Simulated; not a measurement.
The input:

```
crystal:
  lattice:
    - [5.2088056087, 0.0, 0.0]
    - [-2.6044028044, 4.5109579805, 0.0]
    - [0.0, 0.0, 4.7589728637]
  atoms:
    - { symbol: Ir, position: [0.5, 0.0, 0.0] }
    - { symbol: Ir, position: [0.0, 0.5, 0.0] }
    - { symbol: Ir, position: [0.5, 0.5, 0.0] }
    - { symbol: Ir, position: [0.0, 0.0, 0.5] }
    - { symbol: W, position: [0.0, 0.0, 0.0] }
basis:
  ecutwfc: 420
kpoints:
  mp_grid: { grid: [12, 12, 8] }
  band_path:
    path:
      - [[0.0, 0.0, 0.0], [0.5, 0.0, 0.0], [0.33333333, 0.33333333, 0.0], [0.0, 0.0, 0.0], [0.0, 0.0, 0.5], [0.5, 0.0, 0.5], [0.33333333, 0.33333333, 0.5], [0.0, 0.0, 0.5]]
      - [[0.5, 0.0, 0.5], [0.5, 0.0, 0.0]]
      - [[0.33333333, 0.33333333, 0.5], [0.33333333, 0.33333333, 0.0]]
    npoints: 14
hamiltonian:
  xc: pbe
scf:
  occupations: { method: gaussian, width: 0.1 }
  n_extra_bands: 12
output:
  forces: true
  stress: true
  eigenvalues: true
  populations: true
  dos: { projected: true, de: 0.02, nscf_kmesh: { grid: [15, 15, 10] } }
  bader: true
  write_density: true
  write_potential: true
  elf: true
  volumetric_format: npy
```

Command:
```bash
dft run input.yaml --threads 1 --pin off --max-ram 2560MiB --backend cpu --events-out ev --progress --plain --runs-dir out
```

Predict the main features of the band structure and density of states. The path is Γ–M–K–Γ–A–L–H–A|L–M|H–K.

A metal: bands cross the Fermi level along this path. The density of states at the Fermi level is about 9.5 per eV and cell (mean within 0.25 eV), or 1.9 per atom. By projected weight, the states within 0.3 eV of the Fermi level are Ir (90 %).

The structure is an invented one, so it need not be a known or stable phase. Spin-orbit coupling is left out, which matters for Ir and W. The run has no spin polarisation, and a density of states this high at the Fermi level may favour a magnetic state.

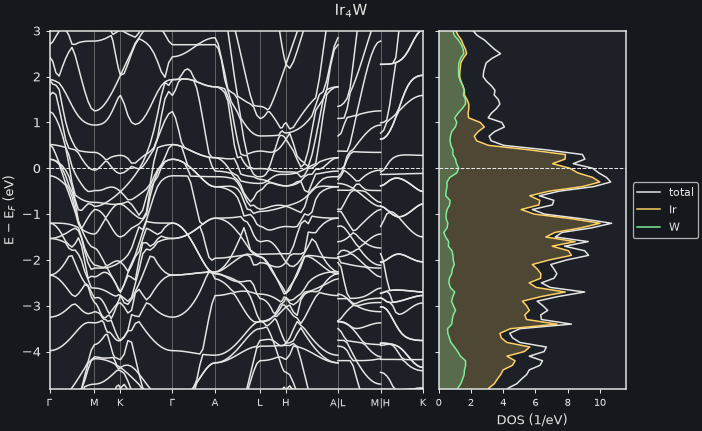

Band structure and density of states. Energies are counted from the Fermi level. The partial curves are projected on Löwdin-orthogonalised atomic shells.

The PBE single point behind this (5 atoms in its input) needed 3.9 min of wall time on one thread of Arm Neoverse N1, with a peak memory of 0.82 GiB. The host was shared with other jobs. The program was a development build.
